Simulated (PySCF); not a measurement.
# C5H9NO2: NMR shifts at several levels of theory, part 2 of 2

PySCF 2.14.0. Atoms count from 0.

## 7. NMR shieldings: PBE0/pcSseg-0

The job: settings as JSON, then the geometry in Å.

```
{"job": {"kind": "nmr", "xc": "PBE0", "basis": "pcSseg-0", "pop": true}, "charge": 0, "multiplicity": 1}
O      1.584779     1.190836    -1.342047
N      1.955702     0.605622    -0.349514
O      3.100234     0.309890    -0.099289
C      0.911634     0.137398     0.633794
C      0.294833    -1.160768     0.082141
C     -0.973135    -0.701733    -0.629623
C     -1.506424     0.376726     0.308735
C     -0.248864     1.134526     0.759518
H      1.481593    -0.024337     1.555167
H      0.037733    -1.801276     0.941233
H      1.001503    -1.727002    -0.542195
H     -0.712370    -0.260145    -1.604670
H     -1.684388    -1.521649    -0.808848
H     -2.249110     1.037457    -0.161621
H     -1.997283    -0.096845     1.175715
H     -0.327135     1.529404     1.782238
H     -0.053665     1.982145     0.088204
```

Level: GIAO PBE0/pcSseg-0 NMR shielding, non-relativistic, gas phase.

Log:

```text
coarse grid: 14248 points
cycle   1  E = -399.4506135922  dE =  1.514e+00  |g| = 1.127e+00  |ddm| = 4.282e+00
cycle   2  E = -398.9593845742  dE =  4.912e-01  |g| = 2.050e+00  |ddm| = 3.255e+00
cycle   3  E = -399.7072493196  dE = -7.479e-01  |g| = 9.291e-02  |ddm| = 2.021e+00
cycle   4  E = -399.7082654712  dE = -1.016e-03  |g| = 5.894e-02  |ddm| = 1.615e-01
cycle   5  E = -399.7091106886  dE = -8.452e-04  |g| = 7.960e-03  |ddm| = 8.872e-02
cycle   6  E = -399.7091193682  dE = -8.680e-06  |g| = 4.784e-03  |ddm| = 1.135e-02
cycle   7  E = -399.7091225228  dE = -3.155e-06  |g| = 2.536e-03  |ddm| = 6.112e-03
final grid: 137800 points
cycle   8  E = -399.6461816412  dE = -1.870e-05  |g| = 9.903e-03  |ddm| = 3.063e-02
cycle   9  E = -399.6461157622  dE =  6.588e-05  |g| = 2.103e-02  |ddm| = 2.855e-02
cycle  10  E = -399.6461973489  dE = -8.159e-05  |g| = 4.690e-03  |ddm| = 2.076e-02
cycle  11  E = -399.6462017447  dE = -4.396e-06  |g| = 5.929e-04  |ddm| = 4.974e-03
cycle  12  E = -399.6462018109  dE = -6.627e-08  |g| = 1.140e-04  |ddm| = 6.627e-04
cycle  13  E = -399.6462018136  dE = -2.699e-09  |g| = 2.194e-05  |ddm| = 1.749e-04
cycle  14  E = -399.6462018138  dE = -1.162e-10  |g| = 7.573e-06  |ddm| = 5.362e-05
converged SCF energy = -399.6462018138

GIAO shielding tensors (ppm)
atom      isotropic    diamagn.    paramagn.     s11        s22        s33       span
  0 O     -389.386     385.096    -774.483   -853.205   -535.686    220.732   1073.937
  1 N     -185.810     331.085    -516.895   -324.044   -301.809     68.422    392.465
  2 O     -443.600     383.497    -827.097   -948.840   -547.311    165.351   1114.192
  3 C       98.696     242.279    -143.583     64.151     78.742    153.195     89.044
  4 C      152.366     238.763     -86.397    124.155    160.031    172.911     48.756
  5 C      165.879     241.729     -75.850    139.690    176.942    181.006     41.315
  6 C      164.037     241.383     -77.345    134.950    173.837    183.325     48.375
  7 C      160.635     238.667     -78.032    133.630    164.817    183.459     49.828
  8 H       28.165      30.331      -2.166     25.311     27.007     32.178      6.867
  9 H       30.751      29.232       1.520     25.663     28.963     37.627     11.964
 10 H       30.769      28.209       2.559     26.161     28.922     37.223     11.062
 11 H       30.666      26.491       4.174     27.074     27.794     37.128     10.055
 12 H       31.243      29.607       1.636     26.167     28.158     39.404     13.237
 13 H       30.869      28.607       2.262     26.061     28.005     38.542     12.481
 14 H       31.234      29.212       2.023     26.034     29.114     38.555     12.521
 15 H       30.733      28.952       1.781     25.414     28.725     38.060     12.645
 16 H       30.286      26.507       3.779     25.917     28.138     36.802     10.885
```

Run time: 10 s. Hardware: 1 thread of Intel Xeon Platinum 8488C, shared host; peak memory 0.64 GiB.

Key values: δ C3 94.8, C4 37.0, C5 28.6, O2 781.5, H8 4.67, H10 2.30 ppm (means over like atoms).

## 8. Comparing the runs: NMR shifts

Shifts (ppm) of some atoms, chosen among heavy atoms and hydrogens apart, means over like atoms, with basis size and wall time:

```
             run    C3    C4    H8    H9     O2     O0     N1  functions  time
   PBE0/def2-SVP  83.7  32.7  4.30  1.66  637.1  596.0  405.6        157  21 s
  PBE0/def2-TZVP  88.5  36.0  4.81  1.87  656.1  622.9  431.1        302  63 s
    PBE0/cc-pVDZ  85.7  34.7  4.41  1.75  638.3  595.7  411.6        157  22 s
PBE0/aug-cc-pVDZ  84.5  34.6  4.93  1.94  614.3  584.7  404.4        265  52 s
   PBE0/pcSseg-0  94.8  37.0  4.67  2.09  781.5  727.2  451.8         90  10 s
        measured  87.0  32.6     –     –      –      –      –          –     –
```

Measured: solution, not stated per compound (mostly CDCl3 or CCl4); Pretsch, Buehlmann, Badertscher, Structure Determination of Organic Compounds, 4th ed. (2009).

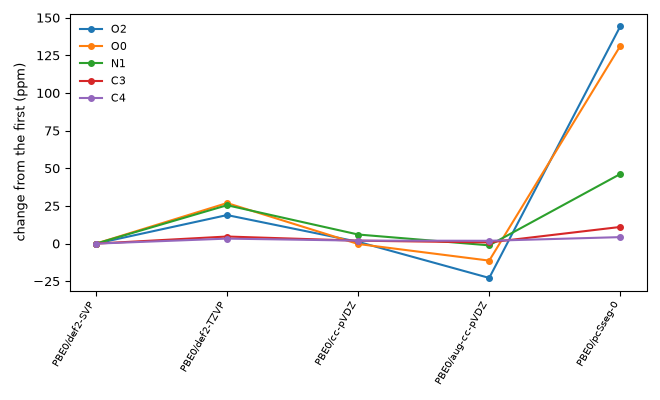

How five of the tabulated atoms move from run to run.

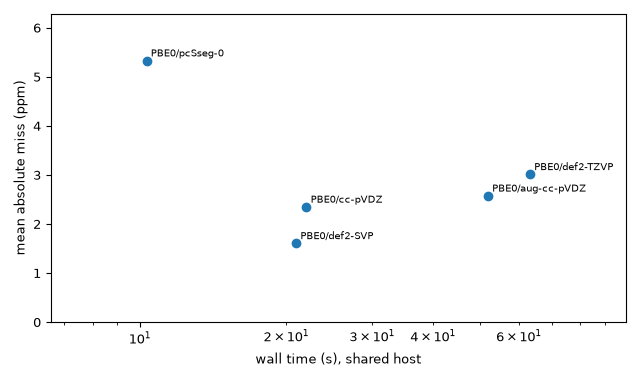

Cost against miss for the 3 measured ¹³C shifts.

## 9. Outcome

This closing draws on all 2 parts.

```
                                                               quantity                                                  value
                                                            point group                                                     C1
                                   rotational constants (main isotopes)                                   4.06, 1.56, 1.48 GHz
¹³C shifts against TMS (PBE0/def2-SVP, means over atoms taken as alike)                                   83.7, 32.7, 26.3 ppm
 ¹H shifts against TMS (PBE0/def2-SVP, means over atoms taken as alike)                       4.30, 2.05, 1.72, 1.66, 1.28 ppm
                                 ¹⁷O shifts against H2O (PBE0/def2-SVP)                                       637.1, 596.0 ppm
                                 ¹⁵N shifts against NH3 (PBE0/def2-SVP)                                              405.6 ppm
                               measured, and computed on the same scale  C3 δ 87.0, 83.7; C4 δ 32.6, 32.7; C5 δ 24.8, 26.3 ppm
                                               range of the shift of O2                                     614.3 to 781.5 ppm
```

In words: Single values in the summary come from the first run of each kind that ended normally (PBE0/def2-SVP), which need not be the best level. Over 5 steps the energy fell by 0.040 eV; of the close pairs, N1–C3 changed most, 1.482 to 1.509 Å. 3 measured ¹³C shifts can be compared: mean absolute error 1.6 ppm, mean signed error -0.6 ppm. Vibration, temperature and solvent are missing from the calculation, and it holds one conformer, so part of the miss against the measured shifts is not the functional's. Across the 5 runs the shift of O2 moves most, between 614.3 (PBE0/aug-cc-pVDZ) and 781.5 ppm (PBE0/pcSseg-0). For the 3 measured ¹³C shifts, PBE0/def2-SVP misses least (1.6 ppm, 21 s) and PBE0/pcSseg-0 most (5.3 ppm, 10 s). One molecule ranks no method: errors cancel, and vibration and temperature are missing from all runs.
